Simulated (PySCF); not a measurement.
**C₂H₆Cl₃GeN: density, localisation and related maps**

```yaml
atoms:
  - { symbol: N, position_ang: [-1.7194, 1.3367, 0.0737] }
  - { symbol: Ge, position_ang: [-1.2009, -0.3959, 0.0913] }
  - { symbol: Cl, position_ang: [-2.4084, -1.3252, -1.3610] }
  - { symbol: C, position_ang: [0.6947, -0.8904, -0.4350] }
  - { symbol: C, position_ang: [1.7294, -0.0369, 0.2401] }
  - { symbol: Cl, position_ang: [1.4531, -0.0374, 1.9931] }
  - { symbol: Cl, position_ang: [1.6263, 1.6343, -0.3506] }
  - { symbol: H, position_ang: [-1.7914, 1.7848, -0.8294] }
  - { symbol: H, position_ang: [-1.2570, 1.9676, 0.7115] }
  - { symbol: H, position_ang: [-1.5610, -0.9236, 1.4598] }
  - { symbol: H, position_ang: [0.8104, -0.8099, -1.5169] }
  - { symbol: H, position_ang: [0.8640, -1.9326, -0.1630] }
  - { symbol: H, position_ang: [2.7558, -0.3710, 0.0686] }
```

Geometry: GFN2-xTB.

Method: PySCF, wB97X-D/def2-SVPD, SCF density, gas phase.

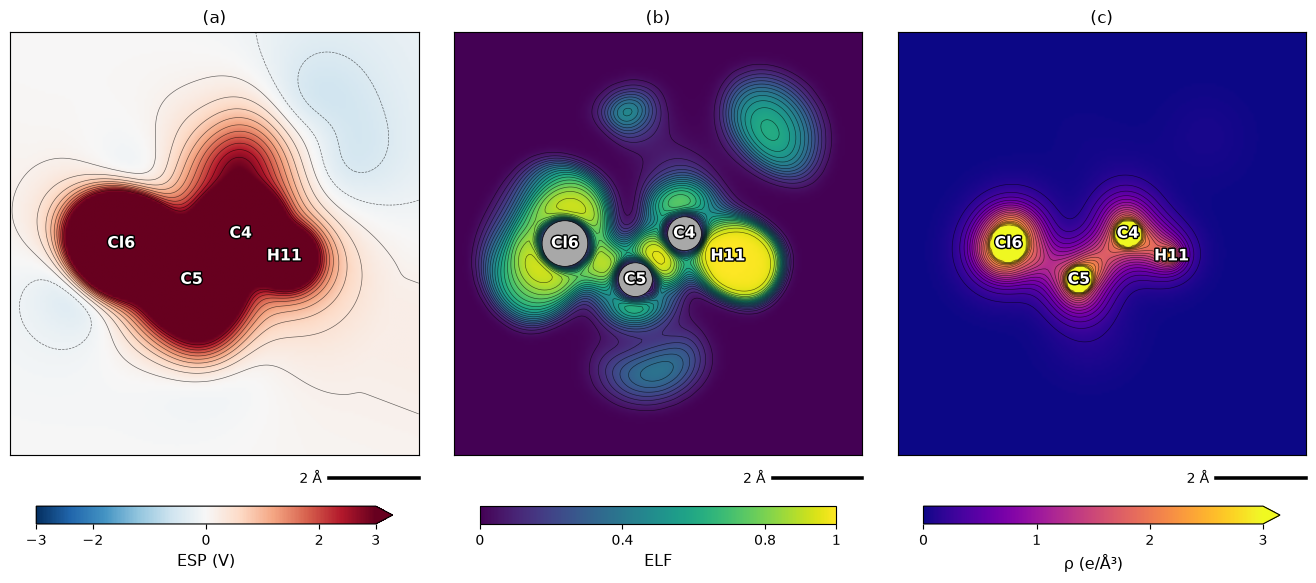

Figure 1. (a) molecular electrostatic potential; (b) electron localisation function; (c) electron density on the plane of atoms C5, C4 and H11. Grey discs cover the atomic cores in the ELF map.

> Read the bonding off the picture.

The plane passes through C, Cl and H nuclei.
C–C (1.50 Å): ρ is about 1.7 e/Å³ halfway; the ELF peaks at about 0.95 between the atoms: localised, covalent bonding.
C–Cl (1.77 Å): ρ is about 1.3 e/Å³ halfway; the ELF peaks at about 0.90 between the atoms, as expected for a covalent bond.
C–H (1.09 Å): ρ is about 1.9 e/Å³ halfway; the ELF climbs to about 1 towards the hydrogen, as it does in any bond to H: an ordinary covalent bond to hydrogen.
The ELF also peaks beside Cl6, away from the bonds: lone-pair regions.
In this plane, outside the dense part of the molecule, the potential is most negative (−0.6 V) near Cl3, which lies off the plane.

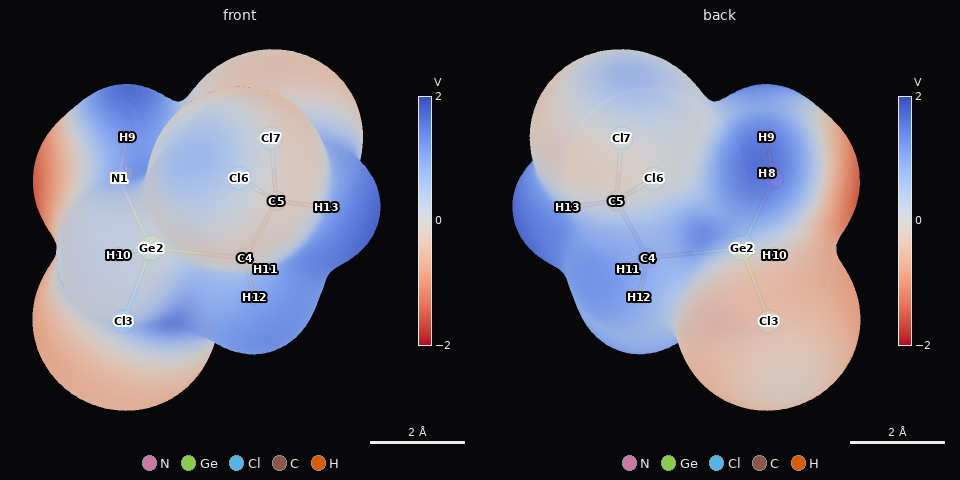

Figure 2. The molecular electrostatic potential painted on the density surface at 0.002 e/bohr³, seen from the front and from behind; red is negative and blue positive.

> Which sites attract a positive test charge, and which a negative one?

A positive charge is drawn to the negative regions and a negative charge to the positive ones. The most negative region (about −1.4 V) lies over N1, the most positive (about +1.6 V) over H8, H9 and H13. Cl6 shows a σ-hole: about +0.7 V at the tip opposite its bond, against about 0.0 V on its flanks. Cl7 shows a σ-hole: about +0.7 V at the tip opposite its bond, against about −0.1 V on its flanks. N1 is a likely acceptor of a hydrogen bond.

> How polar is the molecule by this calculation?

Its dipole moment is 2.29 D.

Cost: the TDDFT wB97X-D/def2-SVPD run behind this (13 atoms in its input) took 75 s on one thread of Arm Neoverse V2, with a peak memory of 0.95 GiB. The host was shared, so the time is rough.
